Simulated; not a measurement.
# Run report: C₃H₁₀NP, frequency calculation

System: C₃H₁₀NP, SMILES CP(C)(C)=N.
Method: HF/STO-3G, RHF.

The geometry was optimised with HF/STO-3G. Figures and captions count atoms from 1; the log counts them from 0 in places.

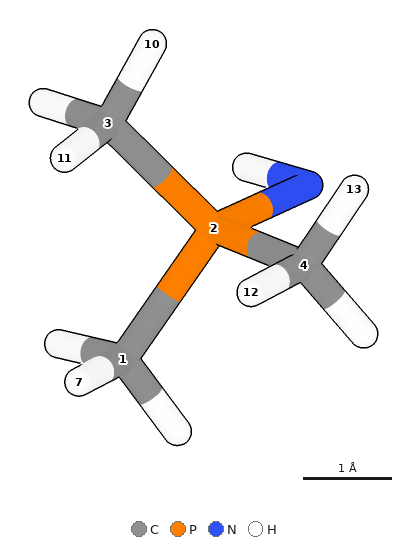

*The structure as given in the input (stick view, seen at a tilt; atoms are numbered from 1 in the order of the input).*

Bond lengths as drawn: C–H 1.08 Å, C–P 1.83 to 1.84 Å, H–N 1.06 Å and N–P 1.74 Å.

**Input**
```yaml
basis:
  gaussian: {orbitals: STO-3G}
crystal:
  periodic: [false, false, false]
  atoms:
    - {symbol: C, position_ang: [-1.625972, 0.193936, 0.314865]}
    - {symbol: P, position_ang: [0.105485, 0.369544, -0.280978]}
    - {symbol: C, position_ang: [1.062042, 0.157335, 1.275869]}
    - {symbol: C, position_ang: [0.403508, -1.194226, -1.174113]}
    - {symbol: "N", position_ang: [0.513776, 1.665428, -1.373629]}
    - {symbol: H, position_ang: [-1.883980, 1.021930, 0.963478]}
    - {symbol: H, position_ang: [-1.760848, -0.730172, 0.864460]}
    - {symbol: H, position_ang: [-2.305966, 0.199383, -0.527883]}
    - {symbol: H, position_ang: [0.870455, 0.984503, 1.948125]}
    - {symbol: H, position_ang: [2.122044, 0.138931, 1.055182]}
    - {symbol: H, position_ang: [0.795498, -0.764909, 1.778506]}
    - {symbol: H, position_ang: [0.171777, -2.054848, -0.558003]}
    - {symbol: H, position_ang: [1.441912, -1.247731, -1.476121]}
    - {symbol: H, position_ang: [-0.209430, -1.225477, -2.066125]}
    - {symbol: H, position_ang: [0.299701, 2.486354, -0.743661]}
hamiltonian: {xc: hf}
phonons: {temperatures: {t_min: 298.15, t_max: 298.15, t_step: 1}}
```

Machine: 1 thread of Arm Neoverse V2, 24 GiB of memory available, shared host.

Launched with:
```bash
dft run molecule.yaml --threads 1 --pin off --max-ram 3480MiB --events-out events.jsonl --progress --plain --runs-dir runs
```

**Log**
```
Functional definition: HF
  name "HF"
  exchange = exact_x
  correlation = 0
564 factors; integrals over basis functions are off by at most 9.7e-6 eV
mean field evaluation 1: about -13835.0525 eV, gradient 3.5e1 eV
mean field evaluation 2: about -13835.2142 eV, gradient 3.5e1 eV
mean field evaluation 4: about -13839.8856 eV, gradient 3.1e0 eV
mean field evaluation 8: about -13839.9632 eV, gradient 5.9e-2 eV
mean field -13839.96323260 eV, -508.6092677342 hartree, gradient 7.1e-5 eV, S^2 0.000000; 0 other end points of the search recorded, 0 dependent functions left out
the calculation of the forces begins
reference -13839.96323260 eV, -508.6092677342 hartree; 25, 25 occupied and 14, 14 virtual orbitals, 564 factors
these checks for a lower state are left out or cut short: stability, starts, cluster_reference, orbital_swaps, neighbouring_geometries, increment
564 factors; integrals over basis functions are off by at most 9.7e-6 eV
mean field evaluation 16: about -13839.9630 eV, gradient 1.6e-6 eV
mean field -13839.96303817 eV, -508.6092605887 hartree, gradient 1.6e-6 eV, S^2 0.000000; 0 other end points of the search recorded, 0 dependent functions left out
[... from here on the field's lines of each further geometry are left out, up to the last ...]
the calculation of the forces begins
reference -13839.96317259 eV, -508.6092655288 hartree; 25, 25 occupied and 14, 14 virtual orbitals, 564 factors
these checks for a lower state are left out or cut short: stability, starts, cluster_reference, orbital_swaps, neighbouring_geometries, increment
564 factors; integrals over basis functions are off by at most 9.7e-6 eV
mean field evaluation 640: about -13839.9632 eV, gradient 1.6e-6 eV
mean field -13839.96317171 eV, -508.6092654965 hartree, gradient 1.6e-6 eV, S^2 0.000000; 0 other end points of the search recorded, 0 dependent functions left out
the calculation of the forces begins
reference -13839.96317171 eV, -508.6092654965 hartree; 25, 25 occupied and 14, 14 virtual orbitals, 564 factors
Total energy: -13839.96323260 eV, -508.6092677342 hartree
Atom 0 at    -1.625972     0.193936     0.314865 Å, force    -0.000168     0.000256    -0.000310 eV/Å
Atom 1 at     0.105485     0.369544    -0.280978 Å, force    -0.000188    -0.000765     0.000513 eV/Å
Atom 2 at     1.062042     0.157335     1.275869 Å, force     0.000318     0.000201    -0.000084 eV/Å
Atom 3 at     0.403508    -1.194226    -1.174113 Å, force    -0.000057    -0.000232     0.000005 eV/Å
Atom 4 at     0.513776     1.665428    -1.373629 Å, force     0.000128     0.000282    -0.000386 eV/Å
Atom 5 at    -1.883980     1.021930     0.963478 Å, force     0.000084    -0.000068    -0.000012 eV/Å
Atom 6 at    -1.760848    -0.730172     0.864460 Å, force     0.000094    -0.000074    -0.000014 eV/Å
Atom 7 at    -2.305966     0.199383    -0.527883 Å, force     0.000102     0.000087     0.000166 eV/Å
Atom 8 at     0.870455     0.984503     1.948125 Å, force    -0.000060    -0.000060    -0.000058 eV/Å
Atom 9 at     2.122044     0.138931     1.055182 Å, force    -0.000183     0.000104     0.000066 eV/Å
Atom 10 at     0.795498    -0.764909     1.778506 Å, force    -0.000027    -0.000033    -0.000072 eV/Å
Atom 11 at     0.171777    -2.054848    -0.558003 Å, force    -0.000011    -0.000004     0.000006 eV/Å
Atom 12 at     1.441912    -1.247731    -1.476121 Å, force    -0.000070     0.000048    -0.000002 eV/Å
Atom 13 at    -0.209430    -1.225477    -2.066125 Å, force     0.000091     0.000071     0.000025 eV/Å
Atom 14 at     0.299701     2.486354    -0.743661 Å, force    -0.000053     0.000187     0.000157 eV/Å
Dipole moment:    -0.258289    -0.639405     0.698077 e Å
Vibrations: 135.85 159.78 171.87 218.63 255.61 284.65 299.69 315.97 342.57 623.13 820.20 896.08 921.44 1034.71 1070.08 1082.41 1174.45 1182.21 1209.55 1517.09 1670.06 1674.23 1693.21 1811.49 1816.68 1819.28 1821.25 1822.18 1826.04 3571.37 3571.68 3579.68 3695.07 3758.34 3759.03 3764.96 3765.74 3766.07 3771.13 cm⁻¹, zero-point energy 4.133229 eV
```

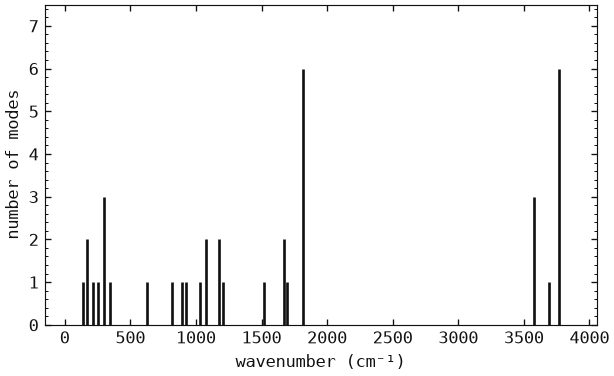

*Harmonic vibrational wavenumbers from the force constants; neighbouring modes closer than 17 cm⁻¹ are counted in one stick.*

39 modes from 136 to 3771 cm⁻¹, none imaginary.

**Results in brief**

```csv
quantity,value
outcome,converged
total energy,−508.609268 hartree
basis functions,39
largest force,0.001 eV/Å
zero-point energy,0.151893 hartree
dipole moment,4.71 D
"wavenumbers, lowest and highest",136 and 3771 cm⁻¹
wall time,63 s
peak memory,0.087 GiB
```
